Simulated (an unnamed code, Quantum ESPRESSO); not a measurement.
# Evanescent states of CaS, rock salt type, lattice constant set to 5.653 Å, part 2 of 3

How good a tunnel barrier is CaS, rock salt type, lattice constant set to 5.653 Å?

Quantum ESPRESSO 7.5; plane-wave DFT, PBEsol, GBRV ultrasoft pseudopotentials; cross-check by the unnamed code with PAW datasets.

So far. Step 2 (Ground state): The run needed 9 iterations to bring the estimated error under 1e-09 Ry.

### 3. Complex bands with pwcond.x

Level of this step: complex band structure by pwcond; plane-wave DFT, PBEsol, GBRV ultrasoft pseudopotentials (Quantum ESPRESSO).

ikind = 0 solves one period of the crystal for all kz, real and complex, at each energy and k across. ewind and epsproj trim the two-dimensional plane-wave basis; nz1 sets the subslabs.

File cbs.in:

```
&inputcond
  outdir = './out'
  prefixl = 'scf'
  band_file = 'cbs'
  ikind = 0
  ewind = 4.0
  epsproj = 1e-05
  nz1 = 7
  energy0 = 6.9
  denergy = -0.23
/
4
  0.00000000 0.00000000 1.00000000
  0.50000000 0.00000000 1.00000000
  0.50000000 0.50000000 1.00000000
  0.25000000 0.00000000 1.00000000
40
```

Started as:

```bash
$ OMP_NUM_THREADS=1 mpirun -n 2 pwcond.x -in cbs.in > cbs.out
```

What it wrote:

```text
[banner, memory and clock lines left out]
Program PWCOND v.7.5 starts

          URL

     ./out/scf.save/

     IMPORTANT: XC functional enforced from input :
     Exchange-correlation= PBESOL
                           (   1   4  10   8   0   0   0)
     Any further DFT definition will be discarded
     Please, verify this is what you really want

     Check: negative core charge=   -0.000001
     Reading collected, re-writing distributed wavefunctions

===== INPUT FILE containing the left lead =====

     GEOMETRY:

     lattice parameter (alat)  =       7.5538  a.u.
     the volume                =     609.5419 (a.u.)^3
     the cross section         =      57.0592 (a.u.)^2
     l of the unit cell        =       1.4142 (alat)
     number of atoms/cell      =            4
     number of atomic types    =            2

     crystal axes: (cart. coord. in units of alat)
               a(1) = (  1.0000  0.0000  0.0000 )
               a(2) = (  0.0000  1.0000  0.0000 )
               a(3) = (  0.0000  0.0000  1.4142 )

   Cartesian axes

     site n.     atom                  positions (alat units)
          1        Ca     tau(  1)=(  0.0000  0.0000  1.4142  )
          2        S      tau(  2)=(  0.5000  0.5000  1.4142  )
          3        Ca     tau(  3)=(  0.5000  0.5000  0.7071  )
          4        S      tau(  4)=(  0.0000  0.0000  0.7071  )

     nr1s                      =           32
     nr2s                      =           32
     nr3s                      =           45
     nr1sx                     =           32
     nr2sx                     =           32
     nr3sx                     =           45
     nr1                       =           36
     nr2                       =           36
     nr3                       =           50
     nr1x                      =           36
     nr2x                      =           36
     nr3x                      =           50

 _______________________________
  Radii of nonlocal spheres:

     type       ibeta     ang. mom.          radius (alat units)
       Ca         1         0                    0.2664
       Ca         2         0                    0.2664
       Ca         3         1                    0.2664
       Ca         4         1                    0.2664
       Ca         5         2                    0.2664
       Ca         6         2                    0.2664
       S          1         0                    0.1996
       S          2         0                    0.1996
       S          3         1                    0.1996
       S          4         1                    0.1996
       S          5         2                    0.1996
       S          6         2                    0.1996
----- General information -----

----- Complex band structure calculation -----

     nrx                       =           32
     nry                       =           32
     nz1                       =            7

     energy0               =         6.9E+00
     denergy               =        -2.3E-01
     nenergy               =         40
     ecut2d                =         4.0E+01
     ewind                 =         4.0E+00
     epsproj               =         1.0E-05

     number of k_|| points=    4
                       cryst. coord.
        k(    1) = (   0.0000000   0.0000000), wk =   0.2500000
        k(    2) = (   0.5000000   0.0000000), wk =   0.2500000
        k(    3) = (   0.5000000   0.5000000), wk =   0.2500000
        k(    4) = (   0.2500000   0.0000000), wk =   0.2500000
----- Information about left lead -----

     nocros                   =           36
     noins                    =           36
     norb                     =          108
     norbf                    =          108
     nrz                      =           45

      iorb      type   ibeta   ang. mom.   m       position (alat)
        1        1       1        0        1   taunew(   1)=(  0.0000  0.0000  0.0000)
        2        1       2        0        1   taunew(   2)=(  0.0000  0.0000  0.0000)
        3        1       3        1        1   taunew(   3)=(  0.0000  0.0000  0.0000)
        4        1       3        1        2   taunew(   4)=(  0.0000  0.0000  0.0000)
        5        1       3        1        3   taunew(   5)=(  0.0000  0.0000  0.0000)
        6        1       4        1        1   taunew(   6)=(  0.0000  0.0000  0.0000)
        7        1       4        1        2   taunew(   7)=(  0.0000  0.0000  0.0000)
        8        1       4        1        3   taunew(   8)=(  0.0000  0.0000  0.0000)
        9        1       5        2        1   taunew(   9)=(  0.0000  0.0000  0.0000)
       10        1       5        2        2   taunew(  10)=(  0.0000  0.0000  0.0000)
       11        1       5        2        3   taunew(  11)=(  0.0000  0.0000  0.0000)
       12        1       5        2        4   taunew(  12)=(  0.0000  0.0000  0.0000)
       13        1       5        2        5   taunew(  13)=(  0.0000  0.0000  0.0000)
       14        1       6        2        1   taunew(  14)=(  0.0000  0.0000  0.0000)
       15        1       6        2        2   taunew(  15)=(  0.0000  0.0000  0.0000)
       16        1       6        2        3   taunew(  16)=(  0.0000  0.0000  0.0000)
       17        1       6        2        4   taunew(  17)=(  0.0000  0.0000  0.0000)
       18        1       6        2        5   taunew(  18)=(  0.0000  0.0000  0.0000)
       19        2       1        0        1   taunew(  19)=(  0.5000  0.5000  0.0000)
       20        2       2        0        1   taunew(  20)=(  0.5000  0.5000  0.0000)
       21        2       3        1        1   taunew(  21)=(  0.5000  0.5000  0.0000)
       22        2       3        1        2   taunew(  22)=(  0.5000  0.5000  0.0000)
       23        2       3        1        3   taunew(  23)=(  0.5000  0.5000  0.0000)
       24        2       4        1        1   taunew(  24)=(  0.5000  0.5000  0.0000)
       25        2       4        1        2   taunew(  25)=(  0.5000  0.5000  0.0000)
       26        2       4        1        3   taunew(  26)=(  0.5000  0.5000  0.0000)
       27        2       5        2        1   taunew(  27)=(  0.5000  0.5000  0.0000)
       28        2       5        2        2   taunew(  28)=(  0.5000  0.5000  0.0000)
       29        2       5        2        3   taunew(  29)=(  0.5000  0.5000  0.0000)
       30        2       5        2        4   taunew(  30)=(  0.5000  0.5000  0.0000)
       31        2       5        2        5   taunew(  31)=(  0.5000  0.5000  0.0000)
       32        2       6        2        1   taunew(  32)=(  0.5000  0.5000  0.0000)
       33        2       6        2        2   taunew(  33)=(  0.5000  0.5000  0.0000)
[...]
37        1       1        0        1   taunew(  37)=(  0.5000  0.5000  0.7071)
       38        1       2        0        1   taunew(  38)=(  0.5000  0.5000  0.7071)
       39        1       3        1        1   taunew(  39)=(  0.5000  0.5000  0.7071)
       40        1       3        1        2   taunew(  40)=(  0.5000  0.5000  0.7071)
       41        1       3        1        3   taunew(  41)=(  0.5000  0.5000  0.7071)
       42        1       4        1        1   taunew(  42)=(  0.5000  0.5000  0.7071)
       43        1       4        1        2   taunew(  43)=(  0.5000  0.5000  0.7071)
       44        1       4        1        3   taunew(  44)=(  0.5000  0.5000  0.7071)
       45        1       5        2        1   taunew(  45)=(  0.5000  0.5000  0.7071)
       46        1       5        2        2   taunew(  46)=(  0.5000  0.5000  0.7071)
       47        1       5        2        3   taunew(  47)=(  0.5000  0.5000  0.7071)
       48        1       5        2        4   taunew(  48)=(  0.5000  0.5000  0.7071)
       49        1       5        2        5   taunew(  49)=(  0.5000  0.5000  0.7071)
       50        1       6        2        1   taunew(  50)=(  0.5000  0.5000  0.7071)
       51        1       6        2        2   taunew(  51)=(  0.5000  0.5000  0.7071)
       52        1       6        2        3   taunew(  52)=(  0.5000  0.5000  0.7071)
       53        1       6        2        4   taunew(  53)=(  0.5000  0.5000  0.7071)
       54        1       6        2        5   taunew(  54)=(  0.5000  0.5000  0.7071)
       55        2       1        0        1   taunew(  55)=(  0.0000  0.0000  0.7071)
       56        2       2        0        1   taunew(  56)=(  0.0000  0.0000  0.7071)
       57        2       3        1        1   taunew(  57)=(  0.0000  0.0000  0.7071)
       58        2       3        1        2   taunew(  58)=(  0.0000  0.0000  0.7071)
       59        2       3        1        3   taunew(  59)=(  0.0000  0.0000  0.7071)
       60        2       4        1        1   taunew(  60)=(  0.0000  0.0000  0.7071)
       61        2       4        1        2   taunew(  61)=(  0.0000  0.0000  0.7071)
       62        2       4        1        3   taunew(  62)=(  0.0000  0.0000  0.7071)
       63        2       5        2        1   taunew(  63)=(  0.0000  0.0000  0.7071)
       64        2       5        2        2   taunew(  64)=(  0.0000  0.0000  0.7071)
       65        2       5        2        3   taunew(  65)=(  0.0000  0.0000  0.7071)
       66        2       5        2        4   taunew(  66)=(  0.0000  0.0000  0.7071)
       67        2       5        2        5   taunew(  67)=(  0.0000  0.0000  0.7071)
       68        2       6        2        1   taunew(  68)=(  0.0000  0.0000  0.7071)
       69        2       6        2        2   taunew(  69)=(  0.0000  0.0000  0.7071)
       70        2       6        2        3   taunew(  70)=(  0.0000  0.0000  0.7071)
       71        2       6        2        4   taunew(  71)=(  0.0000  0.0000  0.7071)
       72        2       6        2        5   taunew(  72)=(  0.0000  0.0000  0.7071)
       73        1       1        0        1   taunew(  73)=(  0.0000  0.0000  1.4142)
       74        1       2        0        1   taunew(  74)=(  0.0000  0.0000  1.4142)
       75        1       3        1        1   taunew(  75)=(  0.0000  0.0000  1.4142)
       76        1       3        1        2   taunew(  76)=(  0.0000  0.0000  1.4142)
       77        1       3        1        3   taunew(  77)=(  0.0000  0.0000  1.4142)
       78        1       4        1        1   taunew(  78)=(  0.0000  0.0000  1.4142)
       79        1       4        1        2   taunew(  79)=(  0.0000  0.0000  1.4142)
       80        1       4        1        3   taunew(  80)=(  0.0000  0.0000  1.4142)
       81        1       5        2        1   taunew(  81)=(  0.0000  0.0000  1.4142)
       82        1       5        2        2   taunew(  82)=(  0.0000  0.0000  1.4142)
       83        1       5        2        3   taunew(  83)=(  0.0000  0.0000  1.4142)
       84        1       5        2        4   taunew(  84)=(  0.0000  0.0000  1.4142)
       85        1       5        2        5   taunew(  85)=(  0.0000  0.0000  1.4142)
       86        1       6        2        1   taunew(  86)=(  0.0000  0.0000  1.4142)
       87        1       6        2        2   taunew(  87)=(  0.0000  0.0000  1.4142)
       88        1       6        2        3   taunew(  88)=(  0.0000  0.0000  1.4142)
       89        1       6        2        4   taunew(  89)=(  0.0000  0.0000  1.4142)
       90        1       6        2        5   taunew(  90)=(  0.0000  0.0000  1.4142)
       91        2       1        0        1   taunew(  91)=(  0.5000  0.5000  1.4142)
       92        2       2        0        1   taunew(  92)=(  0.5000  0.5000  1.4142)
       93        2       3        1        1   taunew(  93)=(  0.5000  0.5000  1.4142)
       94        2       3        1        2   taunew(  94)=(  0.5000  0.5000  1.4142)
       95        2       3        1        3   taunew(  95)=(  0.5000  0.5000  1.4142)
       96        2       4        1        1   taunew(  96)=(  0.5000  0.5000  1.4142)
       97        2       4        1        2   taunew(  97)=(  0.5000  0.5000  1.4142)
       98        2       4        1        3   taunew(  98)=(  0.5000  0.5000  1.4142)
       99        2       5        2        1   taunew(  99)=(  0.5000  0.5000  1.4142)
      100        2       5        2        2   taunew( 100)=(  0.5000  0.5000  1.4142)
      101        2       5        2        3   taunew( 101)=(  0.5000  0.5000  1.4142)
      102        2       5        2        4   taunew( 102)=(  0.5000  0.5000  1.4142)
      103        2       5        2        5   taunew( 103)=(  0.5000  0.5000  1.4142)
      104        2       6        2        1   taunew( 104)=(  0.5000  0.5000  1.4142)
      105        2       6        2        2   taunew( 105)=(  0.5000  0.5000  1.4142)
      106        2       6        2        3   taunew( 106)=(  0.5000  0.5000  1.4142)
      107        2       6        2        4   taunew( 107)=(  0.5000  0.5000  1.4142)
      108        2       6        2        5   taunew( 108)=(  0.5000  0.5000  1.4142)
 ngper, shell number =          177          27
 ngper, n2d =          177          84
---  E-Ef =    6.9000000  k =    0.0000000   0.0000000
---  ie =          1  ik =          1
 Nchannels of the left tip =            2
 Right moving states:
   k1(2pi/a)   k2(2pi/a)   E-Ef (eV)
   0.0767592  -0.0000000   6.9000000
   0.3415750   0.0000000   6.9000000
 Left moving states:
   k1(2pi/a)   k2(2pi/a)   E-Ef (eV)
  -0.0767592  -0.0000000   6.9000000
  -0.3415750  -0.0000000   6.9000000

---  E-Ef =    6.6700000  k =    0.0000000   0.0000000
---  ie =          2  ik =          1
 Nchannels of the left tip =            3
 Right moving states:
   k1(2pi/a)   k2(2pi/a)   E-Ef (eV)
  -0.2868189   0.0000000   6.6700000
  -0.2868189   0.0000000   6.6700000
   0.3191554   0.0000000   6.6700000
 Left moving states:
   k1(2pi/a)   k2(2pi/a)   E-Ef (eV)
   0.2868189   0.0000000   6.6700000
   0.2868189   0.0000000   6.6700000
  -0.3191554  -0.0000000   6.6700000
[... further energies and points left out ...]
---  E-Ef =   -1.8400000  k =    0.2500000   0.0000000
---  ie =         39  ik =          4
 Nchannels of the left tip =            2
 Right moving states:
   k1(2pi/a)   k2(2pi/a)   E-Ef (eV)
   0.0844788   0.0000000  -1.8400000
  -0.2276213  -0.0000000  -1.8400000
 Left moving states:
   k1(2pi/a)   k2(2pi/a)   E-Ef (eV)
  -0.0844788   0.0000000  -1.8400000
   0.2276213  -0.0000000  -1.8400000

---  E-Ef =   -2.0700000  k =    0.2500000   0.0000000
---  ie =         40  ik =          4
 Nchannels of the left tip =            1
 Right moving states:
   k1(2pi/a)   k2(2pi/a)   E-Ef (eV)
  -0.3018606  -0.0000000  -2.0700000
 Left moving states:
   k1(2pi/a)   k2(2pi/a)   E-Ef (eV)
   0.3018606  -0.0000000  -2.0700000

Note: The following floating-point exceptions are signalling: IEEE_UNDERFLOW_FLAG
Note: The following floating-point exceptions are signalling: IEEE_UNDERFLOW_FLAG
```

Read from the output:

- peak of the smallest κ at the zone centre: 0.222 Å⁻¹
- energy of the peak at the zone centre: 1.84 eV
- peak of the smallest κ at (1/2, 0): 0.556 Å⁻¹
- peak of the smallest κ at (1/2, 1/2): 0.273 Å⁻¹
- peak of the smallest κ at (1/4, 0): 0.389 Å⁻¹

K across = (0, 0) in the cell's reciprocal vectors; values within 0.0025 1/Å of each other count once, columns are sorted by size at each energy, a dash where no further value was kept. The Im kz of the slowest decaying states by energy, zero at the highest filled level of the SCF mesh:

| energy (eV) | decay 1 (Å⁻¹) | decay 2 (Å⁻¹) | decay 3 (Å⁻¹) |
| --- | --- | --- | --- |
| -2.07 | 0.322 | 0.901 | 1.16 |
| -1.61 | 0.41 | 0.806 | 1.10 |
| -0.92 | 0.343 | 0.466 | 0.742 |
| -0.46 | 0.484 | 0.868 | 0.927 |
| 0.00 | 0.011 | 0.015 | 0.494 |
| 0.46 | 0.149 | 0.313 | 0.497 |
| 1.15 | 0.205 | 0.396 | 0.494 |
| 1.61 | 0.22 | 0.406 | 0.452 |
| 2.07 | 0.208 | 0.223 | 0.396 |
| 2.76 | 0.209 | 0.35 | 0.452 |
| 3.22 | 0.186 | 0.296 | 0.432 |
| 3.68 | 0.145 | 0.211 | 0.407 |
| 4.37 | 0.209 | 0.213 | 0.36 |
| 4.83 | 0.319 | 0.736 | 1.99 |
| 5.29 | 0.267 | 0.377 | 0.688 |
| 5.75 | 0.185 | 0.245 | 0.412 |
| 6.44 | 0.16 | 0.44 | 0.498 |
| 6.90 | 0.201 | 0.217 | 0.446 |

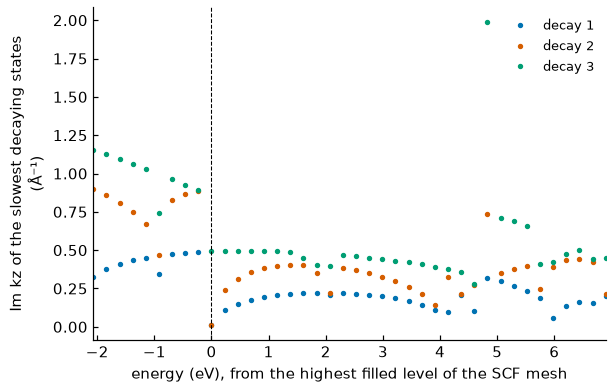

Im kz of the slowest decaying states against energy.

K across = (0, 0) in the cell's reciprocal vectors. The Re kz of states that move upwards by energy, zero at the highest filled level of the SCF mesh:

```csv
energy (eV),channel 1 (Å⁻¹),channel 2 (Å⁻¹),channel 3 (Å⁻¹),channel 4 (Å⁻¹),channel 5 (Å⁻¹)
-2.07,0.549,-,-,-,-
-0.92,-0.273,-,-,-,-
0.00,-,-,-,-,-
0.92,-,-,-,-,-
2.07,-,-,-,-,-
2.99,-0.547,-,-,-,-
3.91,-0.180,-,-,-,-
5.06,0.145,0.370,0.370,0.488,0.509
5.98,-0.540,-0.540,-0.213,0.277,-
```

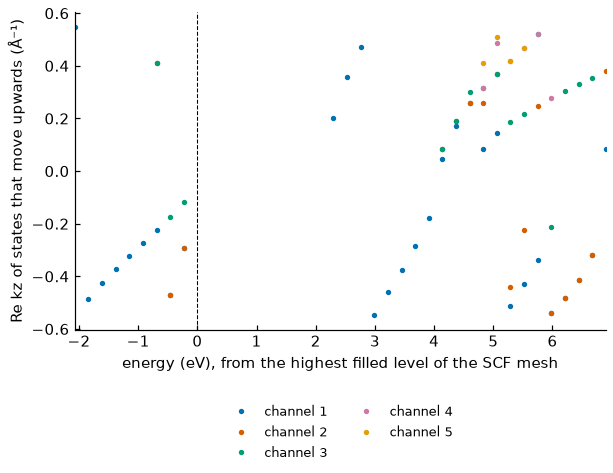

Re kz of states that move upwards, plotted against energy.

K across = (1/2, 0) in the cell's reciprocal vectors; values within 0.0025 1/Å of each other count once, columns are sorted by size at each energy, a dash where no further value was kept. The Im kz of the slowest decaying states by energy, zero at the highest filled level of the SCF mesh:

```csv
energy (eV),decay 1 (Å⁻¹),decay 2 (Å⁻¹),decay 3 (Å⁻¹)
-2.07,0.218,0.764,0.778
-1.38,0.449,0.591,1.59
-0.69,0.495,0.564,1.52
0.00,0.545,0.666,1.45
0.69,0.556,0.689,1.38
1.38,0.547,0.682,1.30
2.07,0.523,0.656,1.21
2.76,0.482,0.612,1.12
3.45,0.422,0.551,1.02
4.14,0.328,0.466,0.902
4.83,0.106,0.338,0.76
5.52,0.061,0.177,0.553
6.21,0.073,0.083,0.212
6.90,0.213,0.5,-
```

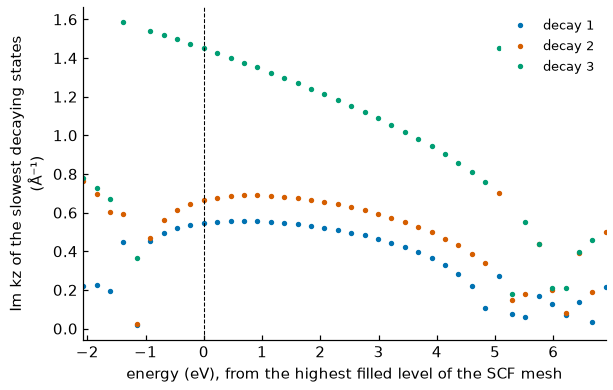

Im kz of the slowest decaying states against energy.

K across = (1/2, 1/2) in the cell's reciprocal vectors; values within 0.0025 1/Å of each other count once, columns are sorted by size at each energy, a dash where no further value was kept. Im kz of the slowest decaying states against energy, zero at the highest filled level of the SCF mesh:

| energy (eV) | decay 1 (Å⁻¹) | decay 2 (Å⁻¹) | decay 3 (Å⁻¹) |
| --- | --- | --- | --- |
| -2.07 | 0.269 | 1.16 | 1.67 |
| -0.92 | 1.18 | 1.57 | 1.92 |
| 0.00 | 0.259 | 0.278 | 1.17 |
| 0.92 | 0.261 | 0.339 | 1.14 |
| 2.07 | 0.094 | 0.354 | 1.09 |
| 2.99 | 0.337 | 1.03 | 1.10 |
| 3.91 | 0.298 | 0.935 | 0.97 |
| 5.06 | 0.199 | 0.625 | 0.864 |
| 5.98 | 0.033 | 0.752 | 1.11 |

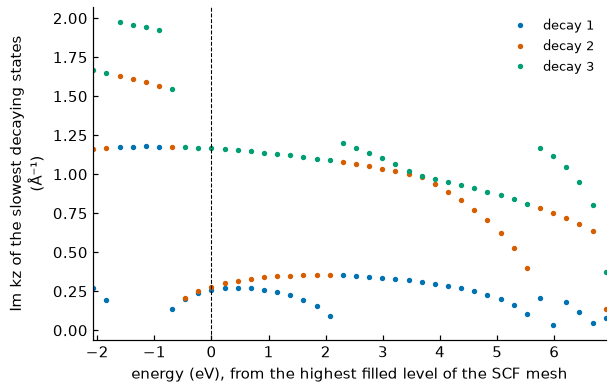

Im kz of the slowest decaying states, plotted against energy.

K across = (1/4, 0) in the cell's reciprocal vectors; values within 0.0025 1/Å of each other count once, columns are sorted by size at each energy, a dash where no further value was kept. Table of Im kz of the slowest decaying states by energy, zero at the highest filled level of the SCF mesh:

| energy (eV) | decay 1 (Å⁻¹) | decay 2 (Å⁻¹) | decay 3 (Å⁻¹) |
| --- | --- | --- | --- |
| -2.07 | 0.039 | 0.834 | 0.85 |
| -1.38 | 0.075 | 0.628 | 0.751 |
| -0.69 | 0.271 | 0.669 | 0.749 |
| 0.00 | 0.321 | 0.427 | 0.586 |
| 0.69 | 0.379 | 0.506 | 0.559 |
| 1.38 | 0.389 | 0.517 | 0.536 |
| 2.07 | 0.373 | 0.494 | 0.506 |
| 2.76 | 0.333 | 0.445 | 0.453 |
| 3.45 | 0.238 | 0.26 | 0.363 |
| 4.14 | 0.217 | 0.498 | 0.69 |
| 4.83 | 0.125 | 0.436 | 0.614 |
| 5.52 | 0.34 | 0.414 | 0.512 |
| 6.21 | 0.11 | 0.325 | 0.377 |
| 6.90 | 0.251 | 0.272 | 0.346 |

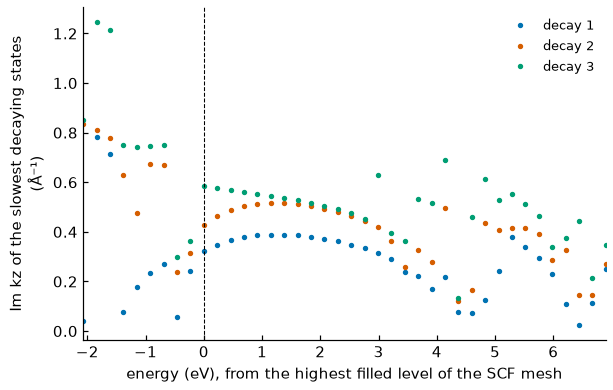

Im kz of the slowest decaying states, plotted against energy.

(Part 2 of 3 ends here.)

[Logs are printed without paths, hosts, clocks, repeated set-up lines and the standing remarks that a program may print on its own settings, such as how far it seeks lower states.]

[Hosts, paths, dates, database ids (printed as entryN), source tags and the programs' standing remarks are cut or masked in the printed files.]

[Maps of the electrostatic potential energy from the unnamed code leave out the sawtooth potential of an applied field or a dipole correction, so their vacuum need not be flat; planar profiles and work functions include it.]
